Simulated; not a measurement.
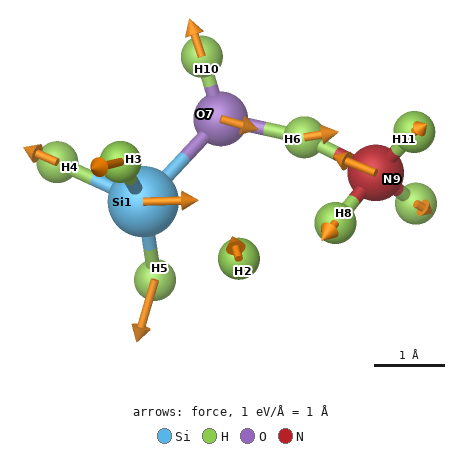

Starting geometry of SiNH$_{9}$O with the computed forces as orange arrows. The picture is a ball-and-stick view, seen at a tilt.

The reaction that was planned forms Si1–O7, H6–N9, H2–H8 and breaks Si1–H2, H6–O7, H8–N9 (atoms numbered from 1 in input order).

Computed with RKS PBE0-D4/def2-SVP. Settings: held fixed: the distance between atoms 1 (Si) and 7 (O), the distance between atoms 6 (H) and 9 (N), the distance between atoms 2 (H) and 8 (H), the distance between atoms 1 (Si) and 2 (H), the distance between atoms 6 (H) and 7 (O), the distance between atoms 8 (H) and 9 (N), counting from 1; force threshold 0.04 eV/Å; at most 150 steps.

**What follows when this structure is relaxed?**

It isn't relaxed: the largest force vector, on an H atom, is 0.96 eV/Å. The final displacements have little in common with the starting forces (cosine between the two patterns 0.17). The energy falls by 64.5 kJ/mol in 6 geometry steps. The largest force component left free by the constraints goes from 0.69 to 0.031 eV/Å. The atom that moves furthest after the best rigid fit is an H atom (0.64 Å). By element the largest moves are H 0.64 Å, O 0.18 Å, N 0.15 Å, Si 0.07 Å. Some distances before and after: H–Si 1.512 → 1.551 Å, H–Si 1.469 → 1.502 Å, H–O 0.954 → 0.967 Å, H–N 1.011 → 1.019 Å. Bond angles that change, for instance: H–Si–H 152.9° → 114.1°, H–Si–O 100.2° → 123.0°, H–Si–O 104.3° → 121.4°.

Cost: the PBE0-D4/def2-SVP run behind this (12 atoms in its input) took 3.5 s on 4 threads of AMD EPYC 9R45. Launch command: `dft run in.yaml --threads 4 --pin off --events-out ev --progress --plain --max-ram 9574MiB`. The host was shared with other jobs. The program was a development build.
